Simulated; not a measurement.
# Calculations on Si₂H₃SBr

## 1. Relaxation

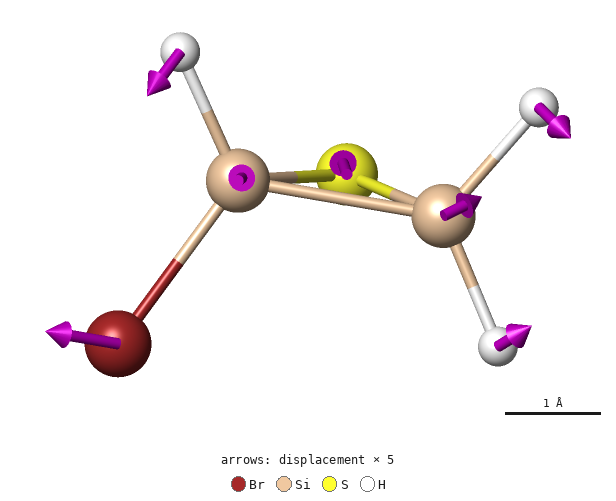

A relaxation of Si2H3SBr. The starting structure is drawn; purple arrows show the displacements, 5 times their true length. The two geometries are superimposed by the best rigid fit.

A ball-and-stick model, seen face on.

The run was meant to prepare an end point of a later path (hydrogen shift) calculation, from a guessed geometry; whether the relaxed structure still is that end point isn't judged here.

Level of theory: RKS B3LYP-D4/def2-SVP.

Input
```yaml
crystal:
  periodic: [false, false, false]
  atoms:
    - { symbol: Br, position_ang: [-2.5895, 0.9011, -0.1499] }
    - { symbol: Si, position_ang: [-0.6078, 0.4416, -0.7887] }
    - { symbol: Si, position_ang: [0.8202, -0.1363, 0.7751] }
    - { symbol: S, position_ang: [-0.1201, -1.6042, -0.3698] }
    - { symbol: H, position_ang: [-0.2099, 0.763, -2.2028] }
    - { symbol: H, position_ang: [0.4362, -0.2271, 2.2117] }
    - { symbol: H, position_ang: [2.3322, -0.206, 0.4786] }
basis:
  gaussian: { orbitals: def2-SVP }
hamiltonian:
  xc: b3lyp
  dispersion: d4
relax:
  f_tol: 0.02
  max_steps: 50
output:
  orbitals: {}
```

Run as
```bash
dft run input.yaml --threads 2 --pin off --max-ram 3072MiB --backend cpu --events-out ev --progress --plain --runs-dir out
```

> What happened in the run?

Br1 moves most after the best rigid fit: 0.18 Å. By element the largest moves are Br 0.18 Å, S 0.14 Å, H 0.13 Å, Si 0.11 Å. Near-neighbour distances that change, for instance: Si3–S4 2.086 → 2.196 Å, Br1–Si2 2.132 → 2.237 Å, Si2–Si3 2.195 → 2.255 Å, Si3–H7 1.542 → 1.487 Å. Among the angles between lasting bonds that change: Br1–Si2–H5 118.8° → 108.3°, S4–Si3–H7 107.7° → 115.1°, S4–Si2–H5 109.1° → 115.8°. Over 4 geometry steps the energy falls by 8.70 kcal/mol. The largest force component goes from 2.2 to 0.011 eV/Å.

## 2. Relaxation

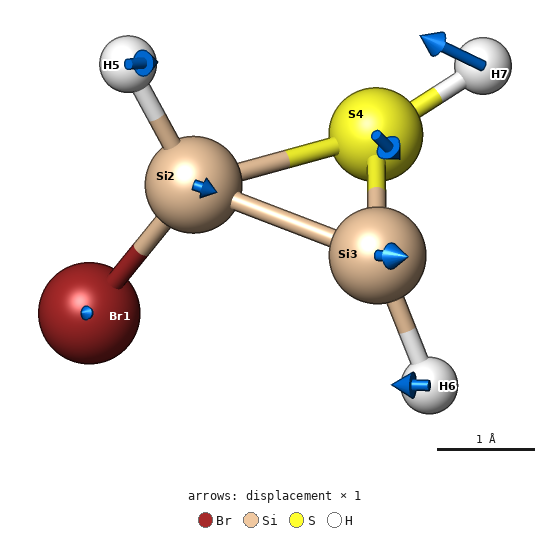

A relaxation of Si$_{2}$H$_{3}$SBr. The starting structure is drawn; blue arrows show the displacements, at their true length. The two geometries are superimposed by the best rigid fit.

A ball-and-stick model, seen at a tilt.

The run was meant to prepare an end point of a later path (hydrogen shift) calculation, from a guessed geometry; whether the relaxed structure still is that end point isn't judged here.

Theory: RKS B3LYP-D4/def2-SVP. Set-up: no spin polarisation; force threshold 0.02 eV/Å; at most 50 steps.

Atoms of which element are displaced furthest, and by how much?

Hydrogen: up to 0.84 Å, against 0.50 Å for sulfur.

What happened in the run?

Over 9 accepted moves (11 points after the start) the energy falls by 2.308 eV. Largest force component: 3.8 eV/Å at the start, 0.017 eV/Å at the end. The line search rejected the trial steps at points 7, 9 of the run, counted from 0. H7 moves most after the best rigid fit: 0.84 Å. By element the largest moves are H 0.84 Å, S 0.50 Å, Si 0.43 Å, Br 0.12 Å. Near-neighbour distances that change, for instance: Si3–S4 2.086 → 2.511 Å, Si2–S4 2.144 → 2.299 Å, Si2–Si3 2.195 → 2.336 Å, Br1–Si2 2.132 → 2.244 Å. Among the angles between lasting bonds that change: Si2–S4–H7 162.3° → 96.6°, Si2–Si3–H6 122.4° → 85.8°, S4–Si3–H6 111.7° → 84.5°. The run took 22 s on 2 threads of Intel(R) Xeon(R) 6975P-C (Granite Rapids), with other jobs on the host, peak memory 0.26 GiB.

## 3. Path

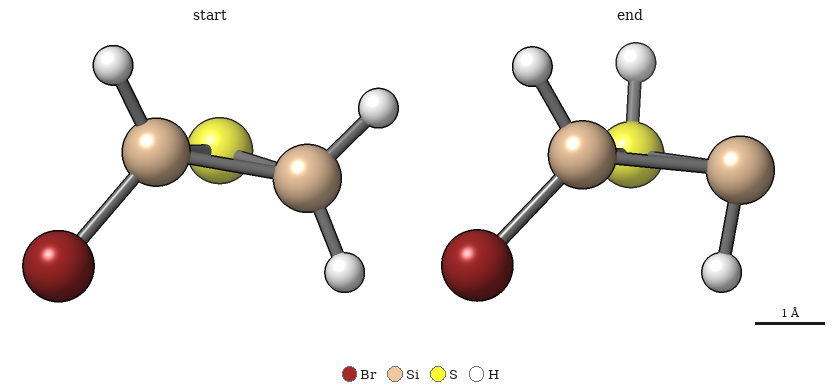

The two relaxed end points of a path for Si₂H₃SBr. A ball-and-stick model, seen face on.

Method: RKS B3LYP-D4/def2-SVP.

Set-up: 9 movable images; climbing image; force threshold 0.05 eV/Å; iteration limit 60.

Start:
```xyz
7

Br   -2.6701    1.0268   -0.2511
Si   -0.6123    0.3435   -0.7994
Si    0.8944   -0.2116    0.7843
S    -0.1386   -1.7290   -0.4205
H    -0.3077    0.8355   -2.1636
H     0.5306   -0.1949    2.2246
H     2.3652   -0.1383    0.5800
```

End:
```xyz
7

Br   -2.6131    0.4192   -0.4273
Si   -0.3820    0.6552   -0.4024
Si    1.0699    0.5045    1.4218
S     0.5448   -1.4258   -0.0956
H     0.0121    1.0173   -1.7937
H    -0.1488    0.0266    2.2098
H     1.5785   -1.2648   -0.9583
```

### Predict the minimum-energy path and its barrier.

The energy climbs by 1.85 eV to image 5 and then falls by 0.72 eV, so the end point sits at +1.13 eV. A hydrogen atom shifts from one atom to another. Breaking: Si3–H7 (1.49 → 1.65 at the top → 3.01 Å). Forming: S4–H7 (3.13 → 1.71 at the top → 1.36 Å). The band converged in 8 iterations. The largest component of the band force went from 4.4 to 0.03 eV/Å. The climbing image converged on the top of the path. Its vibrational analysis gives one imaginary mode (893i cm⁻¹), as a transition state must have.

Energies of the converged images:

| image | path (Å) | E (eV) |
| --- | --- | --- |
| 0 | 0.00 | 0.000 |
| 1 | 0.36 | 0.063 |
| 2 | 0.71 | 0.367 |
| 3 | 1.07 | 0.949 |
| 4 | 1.43 | 1.541 |
| 5 | 1.78 | 1.847 |
| 6 | 2.14 | 1.687 |
| 7 | 2.50 | 1.579 |
| 8 | 2.86 | 1.407 |
| 9 | 3.22 | 1.206 |
| 10 | 3.58 | 1.132 |

The geometry at the top of the path:

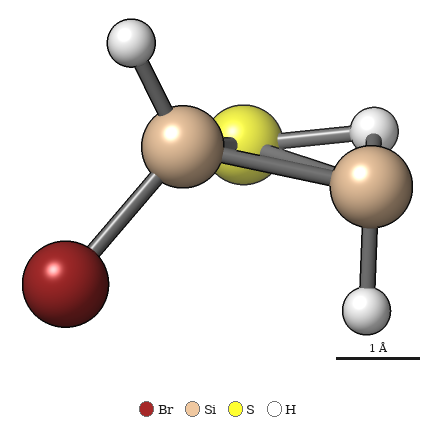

The run took 2.1 min on 2 threads of Intel(R) Xeon(R) 6975P-C (Granite Rapids) (shared host), peak memory 0.26 GiB.
